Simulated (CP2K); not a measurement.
# C7H9N (p-toluidine) at MNDOD

What is the energy change on altering one bond length of C7H9N (p-toluidine) at MNDOD? 

The results are computed with CP2K 2026.2.

2 further runs of the same task are left out: 2 set aside as unsound or not needed.

## Step 1: The molecule

C7H9N: 17 atoms, total charge 0, spin state singlet. SMILES: `Cc1ccc(N)cc1`. Geometry: relaxed at GFN2-xTB. This is one conformer, not always the lowest.

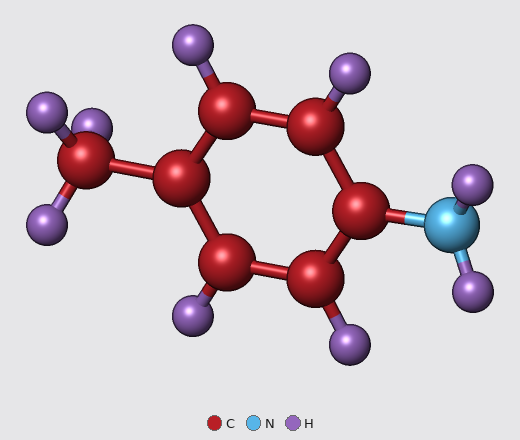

Viewed from a chosen angle; carbon red, nitrogen blue, hydrogen purple.

## Step 2: A single-point energy at MNDOD

Contents of job.inp:

```
&GLOBAL
  PROJECT job
  RUN_TYPE ENERGY
  PRINT_LEVEL MEDIUM
&END GLOBAL

&FORCE_EVAL
  METHOD QUICKSTEP
  &DFT
    CHARGE 0
    MULTIPLICITY 1
    # Quickstep
    &QS
      METHOD MNDOD
      EPS_DEFAULT 1.0E-10
      &SE
        &COULOMB
          CUTOFF [angstrom] 50
          RC_RANGE [angstrom] 0
        &END COULOMB
        &EXCHANGE
          CUTOFF [angstrom] 50
          RC_RANGE [angstrom] 0
        &END EXCHANGE
      &END SE
    &END QS
    &POISSON
      PERIODIC NONE
      POISSON_SOLVER ANALYTIC
    &END POISSON
    &SCF
      SCF_GUESS ATOMIC
      EPS_SCF 1.0E-07
      MAX_SCF 100
      ADDED_MOS 4
      &DIAGONALIZATION
        ALGORITHM STANDARD
      &END DIAGONALIZATION
      &MIXING
        METHOD DIRECT_P_MIXING
        ALPHA 0.4
      &END MIXING
    &END SCF
    # extra output
    &PRINT
      &MOMENTS
        PERIODIC F
        REFERENCE COM
        MAX_MOMENT 1
      &END MOMENTS
      &MO ON
        ENERGIES T
        OCCUPATION_NUMBERS T
        NDIGITS 6
        &EACH
          QS_SCF 0
        &END EACH
        ADD_LAST NUMERIC
      &END MO
      &HIRSHFELD OFF
      &END HIRSHFELD
    &END PRINT
  &END DFT
  &SUBSYS
    # box in angstrom
    &CELL
      ABC [angstrom] 20.5 22.2 20
      PERIODIC NONE
    &END CELL
    &COORD
      C      1.445540    -2.262210     0.284030
      C      0.644620    -1.003750     0.127920
      C      0.785070    -0.202760    -0.998280
      C      0.034800     0.945000    -1.158020
      C     -0.889460     1.327610    -0.187170
      N     -1.698970     2.433840    -0.377070
      C     -1.030220     0.528460     0.946350
      C     -0.274800    -0.617420     1.094870
      H      1.618570    -2.484190     1.334890
      H      2.405580    -2.176130    -0.220290
      H      0.909750    -3.105660    -0.154190
      H      1.497510    -0.479780    -1.762760
      H      0.159600     1.556780    -2.040710
      H     -1.364250     3.116350    -1.038200
      H     -2.104070     2.831720     0.455450
      H     -1.739520     0.814070     1.710710
      H     -0.399760    -1.221930     1.982460
    &END COORD
    &TOPOLOGY
      &CENTER_COORDINATES
      &END CENTER_COORDINATES
    &END TOPOLOGY
  &END SUBSYS
&END FORCE_EVAL
```

Started as:

```
OMP_NUM_THREADS=1 cp2k.psmp -i job.inp > job.out 2>&1
```

The log of the run:

```text
CP2K| version string:                                       CP2K version 2026.2
[...]
 GLOBAL| Method name                                                        CP2K
[...]
 GLOBAL| Run type                                                         ENERGY
[...]
                             - Atoms:                                         17
[...]
                             - Spherical basis functions:                     41
[...]
 Number of electrons:                                                         42
[...]
     1 P_Mix/Diag. 0.40E+00    0.0     0.82623827       -31.0653035831 -3.11E+01
[...]
    23 DIIS/Diag.  0.38E-07    0.0     0.00000003       -45.1824160614  2.84E-14
  *** SCF run converged in    23 steps ***
  Core-core repulsion energy [eV]:                           4269.03521696421376
  Core Hamiltonian energy [eV]:                             -1896.85376076875536
  Two-electron integral energy [eV]:                        -7203.31504641584797
  Electronic energy [eV]:                                   -5498.51128397667981
  Total energy [eV]:                                        -1229.47606701246536
  Atomic reference energy [eV]:                              1230.33471611583377
  Heat of formation [kcal/mol]:                                19.80092028786721
[...]
 SE_DIPOLE| Moment [Debye]         -0.30540383      -1.40395920      -0.42221616
 SE_DIPOLE| Derivative [a.u.]       0.00000000       0.00000000       0.00000000
 ENERGY| Total FORCE_EVAL ( QS ) energy [hartree]            -45.182416061366027
[...]
```

It took 0.86 s on 1 thread of Intel Xeon 6975P-C (Granite Rapids), shared host; peak memory 0.19 GiB.

## Step 3: The distorted shape

Contents of gas.inp:

```
&GLOBAL
  PROJECT_NAME gas
  RUN_TYPE ENERGY
  PRINT_LEVEL MEDIUM
&END
&FORCE_EVAL
  METHOD QS
  &DFT
    CHARGE 0
    MULTIPLICITY 1
    &QS
      METHOD MNDOD
      EPS_DEFAULT 1.0E-10
      &SE
        &COULOMB
          CUTOFF [angstrom] 50
          RC_RANGE [angstrom] 0
        &END
        &EXCHANGE
          CUTOFF [angstrom] 50
          RC_RANGE [angstrom] 0
        &END
      &END
    &END
    &POISSON
      PERIODIC NONE
      POISSON_SOLVER ANALYTIC
    &END
    &SCF
      SCF_GUESS ATOMIC
      EPS_SCF 1.0E-07
      MAX_SCF 100
      ADDED_MOS 4
      &DIAGONALIZATION
        ALGORITHM STANDARD
      &END
      &MIXING
        METHOD DIRECT_P_MIXING
        ALPHA 0.4
      &END
    &END
    # extra output
    &PRINT
      &MOMENTS
        PERIODIC F
        REFERENCE COM
        MAX_MOMENT 1
      &END
      &MO ON
        ENERGIES T
        OCCUPATION_NUMBERS T
        NDIGITS 6
        &EACH
          QS_SCF 0
        &END
        ADD_LAST NUMERIC
      &END
      &HIRSHFELD OFF
      &END
    &END
  &END
  &SUBSYS
    # box in angstrom
    &CELL
      ABC [angstrom] 20.5 22.2 20.9
      PERIODIC NONE
    &END
    &COORD
      C      1.320740    -2.873991     1.166722
      C      0.519820    -1.615531     1.010612
      C      0.660270    -0.814541    -0.115588
      C     -0.090000     0.333219    -0.275328
      C     -1.014260     0.715829     0.695522
      N     -1.823770     1.822059     0.505622
      C     -1.155020    -0.083321     1.829042
      C     -0.399600    -1.229201     1.977562
      H      1.493770    -3.095971     2.217582
      H      2.280780    -2.787911     0.662402
      H      0.784950    -3.717441     0.728502
      H      1.372710    -1.091561    -0.880068
      H      0.159600     1.556780    -2.040710
      H     -1.489050     2.504569    -0.155508
      H     -2.228870     2.219939     1.338142
      H     -1.864320     0.202289     2.593402
      H     -0.524560    -1.833711     2.865152
    &END
    &TOPOLOGY
      &CENTER_COORDINATES
      &END
    &END
  &END
&END
```

Started as:

```
OMP_NUM_THREADS=1 cp2k.psmp gas.inp > gas.out
```

The log of the run:

```text
CP2K| version string:                                       CP2K version 2026.2
[...]
 GLOBAL| Method name                                                        CP2K
[...]
 GLOBAL| Run type                                                         ENERGY
[...]
                             - Atoms:                                         17
[...]
                             - Spherical basis functions:                     41
[...]
 Number of electrons:                                                         42
[...]
     1 P_Mix/Diag. 0.40E+00    0.0     0.82529414       -31.2470765800 -3.12E+01
[...]
    23 DIIS/Diag.  0.64E-07    0.0     0.00000008       -44.9704434330 -1.42E-14
  *** SCF run converged in    23 steps ***
  Core-core repulsion energy [eV]:                           4218.35402794745460
  Core Hamiltonian energy [eV]:                             -1888.45601117626097
  Two-electron integral energy [eV]:                        -7107.21203045184211
  Electronic energy [eV]:                                   -5442.06202640218271
  Total energy [eV]:                                        -1223.70799845472789
  Atomic reference energy [eV]:                              1230.33471611583377
  Heat of formation [kcal/mol]:                               152.81575169998590
[...]
 SE_DIPOLE| Moment [Debye]         -0.29062783      -1.20359791      -0.66765315
 SE_DIPOLE| Derivative [a.u.]       0.00000000       0.00000000       0.00000000
 ENERGY| Total FORCE_EVAL ( QS ) energy [hartree]            -44.970443432993150
[...]
```

Run time: 0.88 s. Hardware: 1 thread of Intel Xeon 6975P-C (Granite Rapids), shared host; peak memory 0.19 GiB.

## Step 4: Outcome

At MNDOD:

```
                                                          quantity           value
                                         first shape: total energy    -45.18242 Eh
                                        first shape: dipole moment          1.50 D
                                          first shape: HOMO energy        -8.50 eV
                                          first shape: LUMO energy         0.44 eV
                                        first shape: HOMO–LUMO gap         8.94 eV
                                    first shape: heat of formation   19.8 kcal/mol
                                     distorted shape: total energy    -44.97044 Eh
                                    distorted shape: dipole moment          1.41 D
                                      distorted shape: HOMO energy        -8.53 eV
                                      distorted shape: LUMO energy        -1.19 eV
                                    distorted shape: HOMO–LUMO gap         7.34 eV
                                distorted shape: heat of formation  152.8 kcal/mol
energy change with the C4–H13 bond stretched from 1.081 to 2.162 Å        5.768 eV
```

In words: One bond (distorted shape) is far stretched, which a spin-restricted single reference describes badly. With the C4–H13 bond stretched from 1.081 to 2.162 Å the energy rises by 5.77 eV (133 kcal/mol). The first shape isn't relaxed at this level, so the change isn't measured from a minimum. A restricted reference can't describe the breaking bond well at this length.
